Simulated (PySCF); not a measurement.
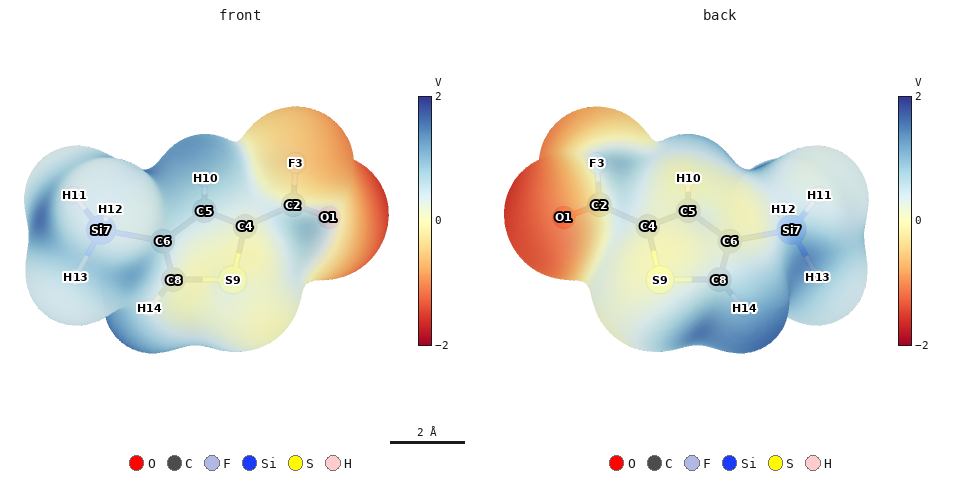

Figure. C₅H₅FOSSi (SMILES O=C(F)c1cc([SiH3])cs1). The molecular electrostatic potential painted on the density surface at 0.002 e/bohr³, seen from the front and from behind; red is negative and blue positive.

Geometry: GFN2-xTB.

These are results of PBE0/pcSseg-1, SCF density, gas phase, non-relativistic in PySCF, not measurements.

```xyz
14

O     3.9427   -0.2577   -0.3938
C     2.9495    0.0523    0.1752
F     3.0473    0.6865    1.3925
C     1.5723   -0.1252   -0.1980
C     0.4396    0.2469    0.4880
C    -0.7542   -0.0907   -0.1754
Si   -2.4807    0.2921    0.4787
C    -0.4872   -0.7163   -1.3641
S     1.1789   -0.9075   -1.6964
H     0.4770    0.7445    1.4407
H    -2.8216    1.6643    0.0999
H    -2.4492    0.1492    1.9335
H    -3.4111   -0.6579   -0.1290
H    -1.2039   -1.0810   -2.0740
```

> Where is the surface potential most negative and most positive?

The most negative region (about −1.5 V, or −35 kcal/mol for a unit charge) lies over O1, the most positive (about +1.6 V, or +37 kcal/mol for a unit charge) over Si7, C8, S9 and H14. O1 is a likely acceptor of a hydrogen bond.

Cost: the PBE0/pcSseg-1 NMR shielding run behind this (14 atoms in its input) needed 32 s (wall time) on one thread of Intel Xeon 6975P-C, with a peak memory of 0.83 GiB. The host was shared, so the time is rough.
